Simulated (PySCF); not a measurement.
# C4H5F3O: excited-state calculation

The run: excited-state calculation of C4H5F3O. Method and program: TDDFT PBE0/def2-SVPD, vertical, gas phase, core orbitals frozen in the response (PySCF 2.14.0).

The geometry comes from this level: GFN2-xTB.

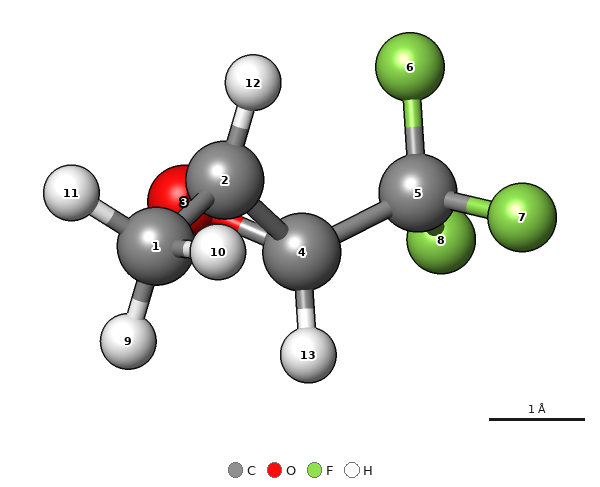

**Figure 1.** The structure as given in the input (ball-and-stick view, seen at a tilt; atoms are numbered from 1 in the order of the input).

### Results in brief

- outcome: converged
- total energy: −529.255127 hartree
- HOMO: −8.72 eV
- LUMO: 0.67 eV
- dipole moment: 2.96 D
- mean polarisability: 52.99 a.u.
- lowest singlet excitation: 8.25 eV
- hardware: 1 CPU thread, shared host
- wall time: 28 s
- peak memory: 0.8 GiB

### Input
```
{"job": {"kind": "uv", "xc": "PBE0", "basis": "def2-SVPD", "nstates": 6, "ntriplets": 2}, "charge": 0, "multiplicity": 1}
C     -1.986178    -0.030847     0.262202
C     -0.536355     0.046884     0.655033
O      0.104991     1.290866     0.608414
C      0.501371     0.353191    -0.339691
C      1.895661    -0.219785    -0.201145
F      2.247547    -0.447528     1.065577
F      1.984381    -1.398138    -0.846673
F      2.829293     0.574323    -0.737442
H     -2.193801     0.647725    -0.560838
H     -2.230675    -1.047037    -0.036824
H     -2.609739     0.246587     1.108356
H     -0.246225    -0.573582     1.500189
H      0.235341     0.557828    -1.373478
```

The first line tells a small driver script what to run in PySCF; the rest is the geometry in Å.

Command:
```bash
OMP_NUM_THREADS=1 python <driver script> task.json out
```

### What the program printed
```
coarse grid: 11792 points
cycle   1  E = -529.0113483363  dE =  1.376e+00  |g| = 9.518e-01  |ddm| = 4.752e+00
cycle   2  E = -528.7815052290  dE =  2.298e-01  |g| = 1.515e+00  |ddm| = 2.626e+00
cycle   3  E = -529.1742171658  dE = -3.927e-01  |g| = 1.230e-01  |ddm| = 1.716e+00
cycle   4  E = -529.1764461693  dE = -2.229e-03  |g| = 6.375e-02  |ddm| = 2.070e-01
cycle   5  E = -529.1771743781  dE = -7.282e-04  |g| = 1.387e-02  |ddm| = 7.655e-02
cycle   6  E = -529.1772078874  dE = -3.351e-05  |g| = 3.370e-03  |ddm| = 1.849e-02
cycle   7  E = -529.1772102574  dE = -2.370e-06  |g| = 4.794e-04  |ddm| = 5.082e-03
final grid: 117712 points
cycle   8  E = -529.2551051273  dE = -3.708e-05  |g| = 1.061e-02  |ddm| = 9.648e-02
cycle   9  E = -529.2550758128  dE =  2.931e-05  |g| = 1.660e-02  |ddm| = 2.827e-02
cycle  10  E = -529.2551265587  dE = -5.075e-05  |g| = 1.466e-03  |ddm| = 1.697e-02
cycle  11  E = -529.2551270194  dE = -4.607e-07  |g| = 2.518e-04  |ddm| = 2.028e-03
cycle  12  E = -529.2551270285  dE = -9.044e-09  |g| = 1.047e-04  |ddm| = 3.351e-04
cycle  13  E = -529.2551270302  dE = -1.747e-09  |g| = 2.248e-05  |ddm| = 1.224e-04
cycle  14  E = -529.2551270303  dE = -1.013e-10  |g| = 6.742e-06  |ddm| = 4.433e-05
```

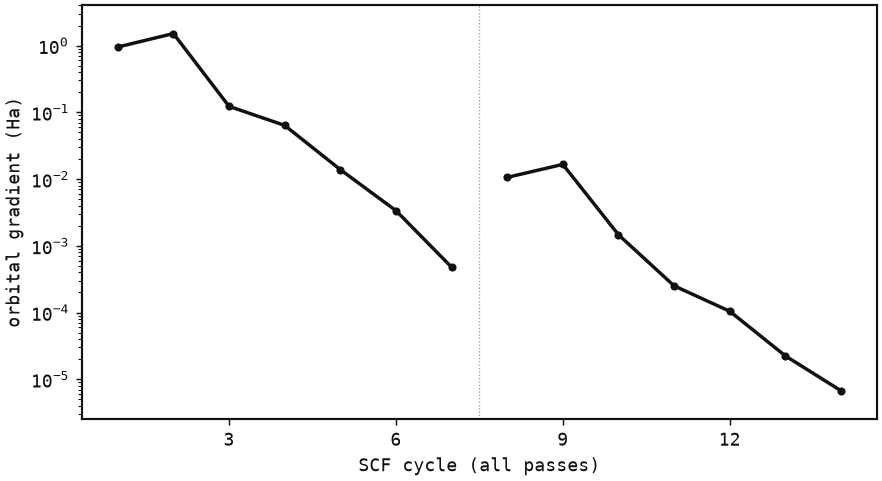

**Figure 2.** Convergence of the self-consistent field: orbital gradient against the SCF cycle. The dotted line marks the change from a coarse to the final integration grid. The first 7 cycles use a coarse grid, the final grid takes over at cycle 8, and the field converges after 14 cycles in all.

```
converged SCF energy = -529.2551270303

Static polarisability (au): isotropic 52.989, principal 47.727 48.662 62.578

Singlet excitations
state   eV       nm        f      main configurations
  1   8.2472    150.3   0.00649   H->L 0.71, H->L+2 0.14, H->L+1 0.10
  2   8.2537    150.2   0.00670   H->L+2 0.35, H->L 0.25, H->L+1 0.23
  3   8.7204    142.2   0.01588   H->L+1 0.50, H->L+2 0.38
  4   8.8394    140.3   0.01071   H-1->L 0.93
  5   8.9299    138.8   0.01433   H->L+4 0.59, H->L+1 0.13, H->L+5 0.12
  6   9.1038    136.2   0.02883   H->L+3 0.81

Triplet excitations (Tamm-Dancoff, eV): 7.7756 8.1361
```

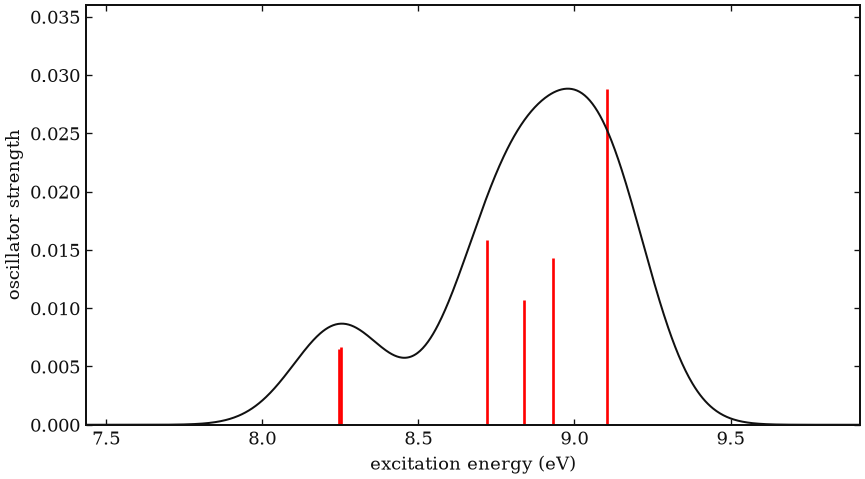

**Figure 3.** Computed excitations as sticks (degenerate states added up, dark ones marked on the axis), with a Gaussian envelope of 0.35 eV full width at half maximum, scaled to the tallest. Of the 6 states the lowest lies at 8.25 eV (f = 0.006); the strongest line is at 9.10 eV, or 136 nm (f = 0.029).

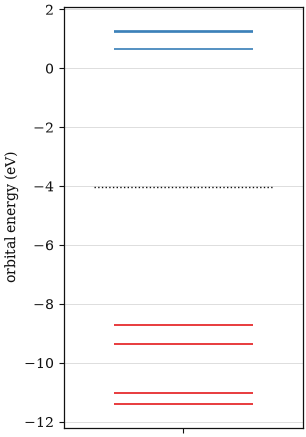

**Figure 4.** Orbital energies near the frontier; the dotted line parts filled from empty levels, and levels within 0.02 eV of each other stand side by side. Highest filled −8.72 eV, lowest empty 0.67 eV, 9.39 eV apart.

Hardware: one thread of Arm Neoverse V2. The machine was shared with other jobs.
